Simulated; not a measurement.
CH12Si4: several calculations on one system

### Relaxation

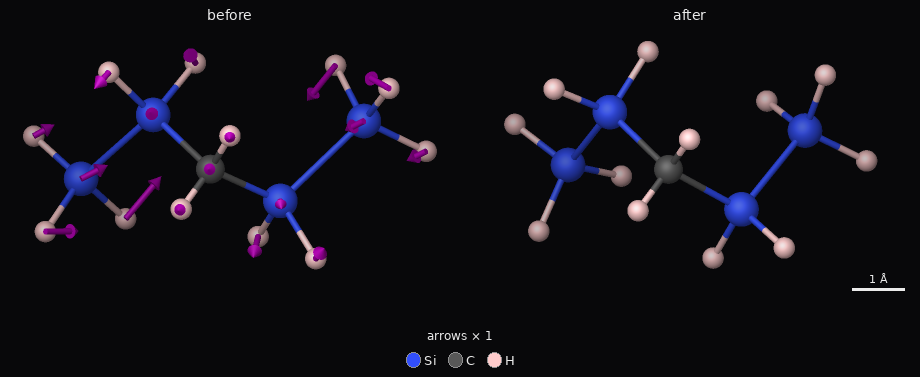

The structure of CH12Si4 before (left) and after (right) a relaxation, at one scale. The purple arrows give the displacements, at their true length.

The picture is a ball-and-stick view, seen at a tilt.

The run was meant to prepare an end point of a later path (torsion) calculation, from a guessed geometry; whether the relaxed structure still is that end point isn't judged here.

Method: RKS B3LYP-D4/STO-3G. Set-up: no spin polarisation; force threshold 0.015 eV/Å; at most 40 steps.

> Describe what moved and what it gained.

Over 19 accepted moves (22 points after the start) the energy falls by 93.0 kJ/mol. Largest force component: 6.1 eV/Å at the start, 0.01 eV/Å at the end. The line search rejected the trial steps at points 5, 17, 19 of the run, counted from 0. The forces were under the threshold at step 6 (counted from 0), but the run went on from there. The largest move after the best rigid fit is that of an H atom, 1.10 Å. Largest moves by element: H 1.10 Å, Si 0.62 Å, C 0.25 Å. Some distances before and after: C–Si 1.755 → 1.884 Å, H–Si 1.565 → 1.447 Å, H–Si 1.523 → 1.444 Å, Si–Si 2.306 → 2.256 Å. Bond angles that change, for instance: H–Si–H 101.3° → 106.9°, H–Si–H 112.3° → 107.7°, C–Si–H 112.9° → 108.3°. Among other motions, groups turn about C–Si by about 20°.

Limits of the set-up: STO-3G is a minimal basis, so the numbers are rough.

### Relaxation

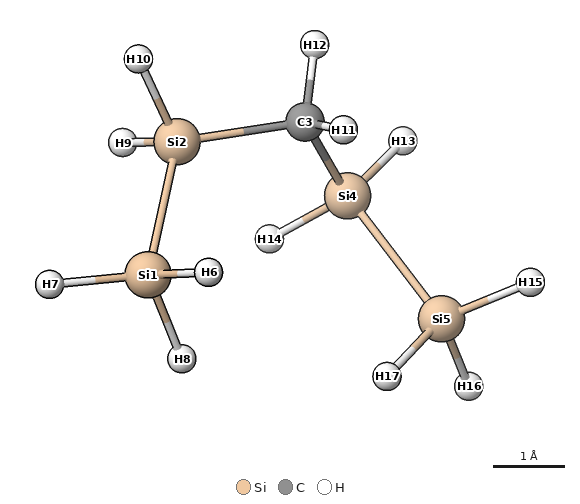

Starting structure of CH12Si4. A ball-and-stick model, seen at a tilt.

The run was meant to prepare an end point of a later path (torsion) calculation, from a guessed geometry; whether the relaxed structure still is that end point isn't judged here.

All numbers below come from RKS B3LYP-D4/STO-3G.

Input
```yaml
crystal:
  periodic: [false, false, false]
  atoms:
    - { symbol: Si, position_ang: [0.2154, -2.6882, -1.2234] }
    - { symbol: Si, position_ang: [1.148, -1.0169, 0.0773] }
    - { symbol: C, position_ang: [0.9058, 0.6824, -0.6438] }
    - { symbol: Si, position_ang: [-0.713, 1.2882, -0.3402] }
    - { symbol: Si, position_ang: [-2.10867, 1.31092, -2.17581] }
    - { symbol: H, position_ang: [0.6721, -2.5266, -2.6318] }
    - { symbol: H, position_ang: [0.5061, -3.9957, -0.7026] }
    - { symbol: H, position_ang: [-1.2709, -2.4534, -1.2591] }
    - { symbol: H, position_ang: [0.6482, -1.0563, 1.5174] }
    - { symbol: H, position_ang: [2.6122, -1.2946, 0.178] }
    - { symbol: H, position_ang: [1.1462, 0.6695, -1.6823] }
    - { symbol: H, position_ang: [1.6761, 1.3803, -0.1595] }
    - { symbol: H, position_ang: [-0.71788, 2.72296, 0.28527] }
    - { symbol: H, position_ang: [-1.41738, 0.50513, 0.72026] }
    - { symbol: H, position_ang: [-1.58615, 2.2447, -3.23569] }
    - { symbol: H, position_ang: [-3.52485, 1.70344, -1.853] }
    - { symbol: H, position_ang: [-2.17694, -0.09483, -2.7568] }
basis:
  gaussian: { orbitals: STO-3G }
hamiltonian:
  xc: b3lyp
  dispersion: d4
relax:
  f_tol: 0.015
  max_steps: 40
```

Run as
```bash
dft run input.yaml --threads 1 --pin off --max-ram 2048MiB --backend cpu --events-out ev --progress --plain --runs-dir out
```

What does the optimiser find from here?

Answer. The energy falls by 95.6 kJ/mol in 18 geometry steps. The largest force component goes from 5.1 to 0.009 eV/Å. The forces were under the threshold at step 7 (counted from 0), but the run went on from there. H15 moves most after the best rigid fit: 0.62 Å. Largest moves by element: H 0.62 Å, Si 0.27 Å, C 0.23 Å. Among the contacts that change: C3–Si4 1.755 → 1.886 Å, Si4–H13 1.565 → 1.447 Å, Si5–H17 1.523 → 1.444 Å, Si2–H9 1.525 → 1.446 Å. Bond angles that change, for instance: H13–Si4–H14 101.3° → 106.7°, H6–Si1–H7 112.3° → 107.7°, Si2–C3–Si4 111.6° → 116.1°.

History of the run:

```
step  E − E(0), kJ/mol  largest force component, eV/Å
   0              0.00                         5.0541
   1            -80.44                         1.8814
   2            -92.15                         0.5368
   3            -94.23                         0.0934
   4            -94.82                         0.0666
   5            -95.08                         0.1883
   6            -95.25                         0.1056
   7            -95.42                         0.0080
   8            -95.47                         0.0515
   9            -95.49                         0.0244
  10            -95.50                         0.0026
  11            -95.52                         0.0231
  12            -95.53                         0.0321
  13            -95.54                         0.0396
  14            -95.55                         0.0537
  15            -95.56                         0.0530
  16            -95.58                         0.0365
  17            -95.59                         0.0141
  18            -95.60                         0.0090
```

Final geometry:

```xyz
17

Si    0.0495   -2.4861   -1.2803
Si    1.2242   -1.0552    0.0095
C     0.9469    0.7563   -0.4263
Si   -0.8286    1.3797   -0.2939
Si   -2.0042    1.0583   -2.1928
H     0.2100   -2.1850   -2.6840
H     0.4917   -3.8451   -1.0690
H    -1.3618   -2.4338   -0.9781
H     0.8673   -1.2505    1.3975
H     2.6372   -1.3468   -0.1053
H     1.3253    0.9469   -1.4391
H     1.5736    1.3587    0.2448
H    -0.8059    2.7927    0.0170
H    -1.4823    0.7208    0.8160
H    -1.3436    1.6792   -3.3178
H    -3.3245    1.6349   -2.0847
H    -2.1604   -0.3440   -2.4992
```

After the run, drawn alike:

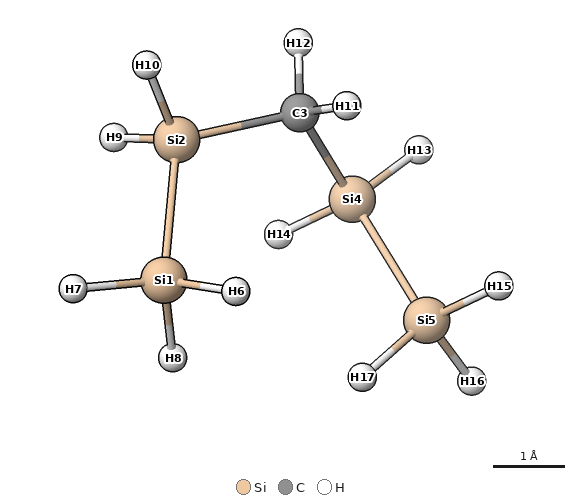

Limits of the set-up: STO-3G is a minimal basis, so the numbers are rough.

### Path

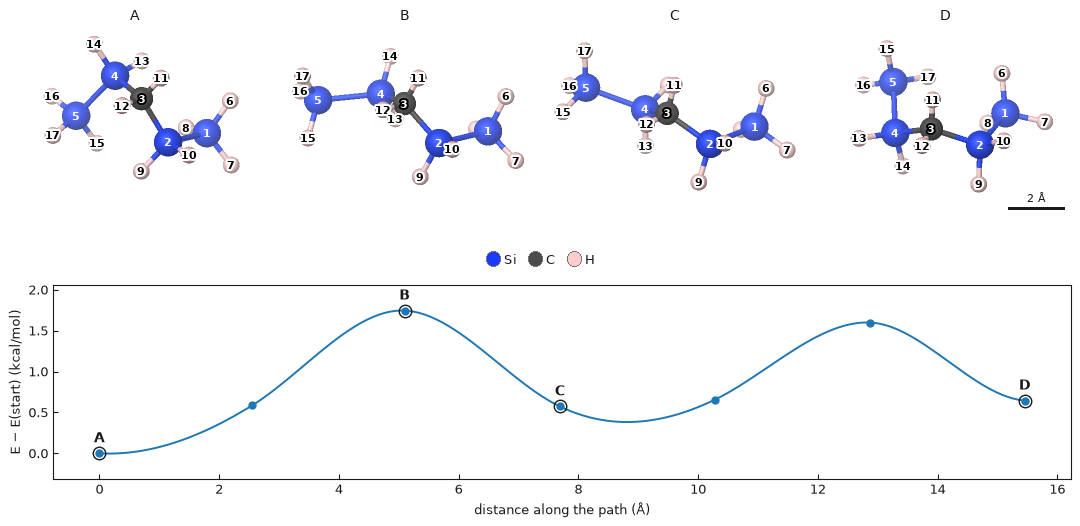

NEB run on CH12Si4. Images are numbered from 0 (start) to 6 (end). Frames A to D are images 0, 2, 3, 6. A ball-and-stick model, seen from a free direction.

All numbers below come from an electronic-structure code, RKS B3LYP-D4/STO-3G. Run with 5 movable images; climbing image; force threshold 0.03 eV/Å; iteration limit 50; starting path through a guess of the saddle point.

Q: Describe the mechanism and the energy profile.

A: Relative to the start the highest point is image 2 at +1.75 kcal/mol and the end lies at +0.64 kcal/mol, but the profile dips to +0.57 kcal/mol at image 3 on the way, so the process runs in steps. The path has more than one stage, and so few images may leave a stage unresolved. No bond forms or breaks between the ends. The band converged in 21 iterations. The largest component of the band force went from 190 to 0.029 eV/Å. The climbing image converged on the top of the path. Its vibrational analysis gives one imaginary mode (43i cm⁻¹), as a transition state must have.

Limits of the set-up: STO-3G is a minimal basis, so the numbers are rough.

The run took 6.7 min on 1 thread of Arm Neoverse V2 (shared host), peak memory 0.15 GiB.
